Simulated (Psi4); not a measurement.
# C3H6O2 (methyl acetate) at CCSD/6-31G(d) (spherical functions)

What is the vertical singlet–triplet gap of C3H6O2 (methyl acetate) at CCSD/6-31G* (spherical functions)? 

The results are computed with Psi4 1.11.

1 further run of the same task is left out (set aside as unsound or not needed).

**1. The structure to begin with**

C3H6O2: 11 atoms, total charge 0, spin state singlet. SMILES: `COC(C)=O`. The coordinates come from a PBE0-D4/def2-TZVP relaxation. This is one conformer, not always the lowest.

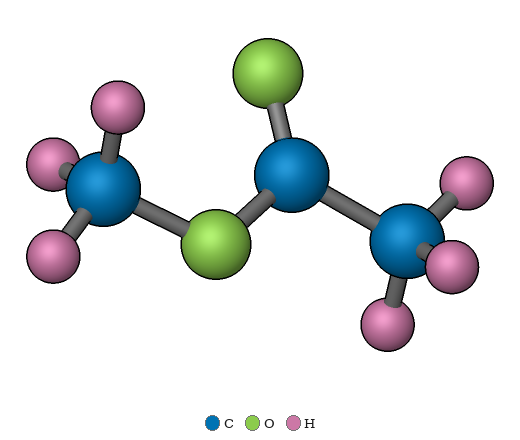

The structure, seen from a chosen angle (carbon blue, oxygen green, hydrogen pink).

**2. The energy at CCSD/6-31G(d) (spherical functions)**

Input file c3h6o2.xyz:

```xyz
11
C3H6O2
C     -1.440600     0.996700     0.557900
O     -0.644700    -0.165700     0.353700
C      0.525400     0.044800    -0.267200
C      1.284800    -1.235300    -0.432100
O      0.892500     1.128500    -0.632400
H     -0.908700     1.724200     1.172600
H     -1.693000     1.462600    -0.395700
H     -2.340700     0.656000     1.064800
H      1.477000    -1.681300     0.545500
H      2.223600    -1.037600    -0.942800
H      0.689800    -1.949800    -1.003900
```

Input file c3h6o2_ase.py:

```python
import numpy as np
from ase.calculators.psi4 import Psi4
from ase.io import read

a = read('c3h6o2.xyz')
calc = Psi4(atoms=a, method='ccsd', basis='6-31G*', memory='1600MB', num_threads=1, charge=0, multiplicity=1, label='c3h6o2', reference='rhf')
calc.psi4.set_options({'puream': True, 'e_convergence': 1e-09, 'd_convergence': 1e-08, 'scf_type': 'pk', 'num_frozen_docc': 5})
a.calc = calc

print(f'energy: {a.get_potential_energy():.6f} eV')
```

Command:

```
$ python c3h6o2_ase.py
```

c3h6o2.dat:

```text
[...]
  Running in c1 symmetry.
[...]
  Nuclear repulsion =  182.525134968846999
[...]
  Multiplicity = 1
[...]
  Nalpha       = 20
  Nbeta        = 20
[...]
    Number of basis functions: 82
[...]
   @RHF iter   1:  -266.69785087265541   -8.33622e-01   6.45840e-03 DIIS/ADIIS
[...]
   @RHF iter  13:  -266.83432011122528   -1.47793e-12   4.00272e-09 DIIS
[...]
    Orbital Energies [Eh]
    ---------------------
    Doubly Occupied:
       1A    -20.604325     2A    -20.547615     3A    -11.379886
       4A    -11.281296     5A    -11.235218     6A     -1.463672
       7A     -1.358839     8A     -1.035535     9A     -0.947650
      10A     -0.776359    11A     -0.693705    12A     -0.676545
      13A     -0.674767    14A     -0.592690    15A     -0.589838
      16A     -0.558382    17A     -0.525287    18A     -0.519938
      19A     -0.457455    20A     -0.444193
[...]
  @RHF Final Energy:  -266.83432011122528
   => Energetics <=
    Nuclear Repulsion Energy =            182.5251349688469986
    One-Electron Energy =                -725.9925229359287187
    Two-Electron Energy =                 276.6330678558564955
    Total Energy =                       -266.8343201112252814
[...]
 Multipole Moments:
 ------------------------------------------------------------------------------------
     Multipole            Electronic (a.u.)      Nuclear  (a.u.)        Total (a.u.)
 ------------------------------------------------------------------------------------
 L = 1.  Multiply by 2.5417464519 to convert [e a0] to [Debye]
 Dipole X            :          0.7074423           -1.1131248           -0.4056825
 Dipole Y            :          1.1238320           -1.7012792           -0.5774472
 Dipole Z            :         -0.5454798            0.8462131            0.3007333
 Magnitude           :                                                    0.7671141
[...]
      * MP2 total energy                      = -267.562133191065868
[...]
      * CCSD total energy                     = -267.598182458851170
```

On the terminal:

```text
energy: -7281.717442 eV
```

Run time: 20 s. Hardware: 1 thread of Intel Xeon Platinum 8488C (Sapphire Rapids), shared host; peak memory 0.47 GiB.

**3. The triplet, same level**

Input file c3h6o2.in:

```
memory 1600 MB

molecule geom {
  0 3
  C
  O 1 1.423492
  C 2 1.341254 1 115.21527
  C 3 1.49751 2 111.05204 1 179.95056
  O 3 1.201058 2 123.29923 1 -0.01884
  H 1 1.090885 2 110.65779 3 -60.29661
  H 1 1.090927 6 108.69662 2 -121.70396
  H 1 1.087752 6 110.47272 7 -121.35719
  H 4 1.091585 3 109.8728 5 120.60174
  H 4 1.086851 9 110.06311 3 120.69189
  H 4 1.091554 10 110.10624 9 -118.10999
  symmetry c1
  no_reorient
  no_com
}

set basis 6-31G*
set reference uhf
set puream true
set e_convergence 1e-09
set d_convergence 1e-08
set scf_type pk
set num_frozen_docc 5
set maxiter 200

energy_value, wavefunction = energy("ccsd", return_wfn=True)
print_variables()
```

Command:

```
$ psi4 -n 1 c3h6o2.in c3h6o2.out
```

c3h6o2.out:

```text
[...]
  Running in c1 symmetry.
[...]
  Nuclear repulsion =  182.525095977565428
[...]
  Multiplicity = 3
[...]
  Nalpha       = 21
  Nbeta        = 19
[...]
    Number of basis functions: 82
[...]
   @UHF iter   1:  -266.33586025143450   -4.71634e-01   7.13427e-03 DIIS/ADIIS
[...]
   @UHF iter  26:  -266.63107845472530   -1.53477e-12   6.61653e-09 DIIS
[...]
   @S^2 Observed:                2.019382456E+00
[...]
    Orbital Energies [Eh]
    ---------------------
    Alpha Occupied:
       1A    -20.644474     2A    -20.591751     3A    -11.294947
       4A    -11.278913     5A    -11.209216     6A     -1.537293
       7A     -1.402007     8A     -1.019839     9A     -0.933173
      10A     -0.811588    11A     -0.783753    12A     -0.732283
      13A     -0.688491    14A     -0.653630    15A     -0.600913
      16A     -0.568455    17A     -0.542633    18A     -0.523294
      19A     -0.502475    20A     -0.493160    21A     -0.252041
    Alpha Virtual:
      22A      0.248484    23A      0.270922    24A      0.308555
      25A      0.311054    26A      0.314858    27A      0.342304
[...]
  @UHF Final Energy:  -266.63107845472530
   => Energetics <=
    Nuclear Repulsion Energy =            182.5250959775654280
    One-Electron Energy =                -725.7389281436260262
    Two-Electron Energy =                 276.5827537113352719
    Total Energy =                       -266.6310784547252979
  UHF NO Occupations:
  HONO-2 :   19  A 1.9954958
  HONO-1 :   20  A 1.0000000
[...]
 Multipole Moments:
 ------------------------------------------------------------------------------------
     Multipole            Electronic (a.u.)      Nuclear  (a.u.)        Total (a.u.)
 ------------------------------------------------------------------------------------
 L = 1.  Multiply by 2.5417464519 to convert [e a0] to [Debye]
 Dipole X            :         -0.0040110            0.0042058            0.0001948
 Dipole Y            :         -2.0275283            2.1054249            0.0778966
 Dipole Z            :         -1.0196929            0.6454786           -0.3742143
 Magnitude           :                                                    0.3822358
[...]
      * MP2 total energy                      = -267.295854502756924
[...]
      * CCSD total energy                     = -267.354524028111427
[...]
```

Wall time 82 s (1 thread of Intel Xeon Platinum 8488C (Sapphire Rapids), shared host); peak memory 0.55 GiB.

**4. Results**

At CCSD/6-31G* (spherical functions), 5 core orbitals frozen:

| quantity | value |
| --- | --- |
| singlet: total energy | -267.59818 Eh |
| singlet: HOMO energy (Hartree–Fock orbitals) | -12.09 eV |
| singlet: LUMO energy (Hartree–Fock orbitals) | 5.17 eV |
| singlet: HOMO–LUMO gap (Hartree–Fock orbitals) | 17.25 eV |
| singlet: correlation energy (5 core orbitals frozen) | -763.9 mEh |
| singlet: T1 diagnostic | 0.014 |
| triplet: total energy | -267.35452 Eh |
| triplet: HOMO energy (Hartree–Fock orbitals) (highest over α and β) | -6.86 eV |
| triplet: LUMO energy (Hartree–Fock orbitals) (lowest over α and β) | 0.12 eV |
| triplet: correlation energy (5 core orbitals frozen) | -723.4 mEh |
| triplet: ⟨S²⟩ of the reference determinant | 2.019 |
| triplet: T1 diagnostic | 0.054 |
| vertical energy of the triplet above the singlet | 6.630 eV |

What this shows: At this shape the triplet lies 6.63 eV (153 kcal/mol) above the singlet. The T1 diagnostic (triplet) of 0.054 is above the customary mark for such species, so a single reference may not serve.
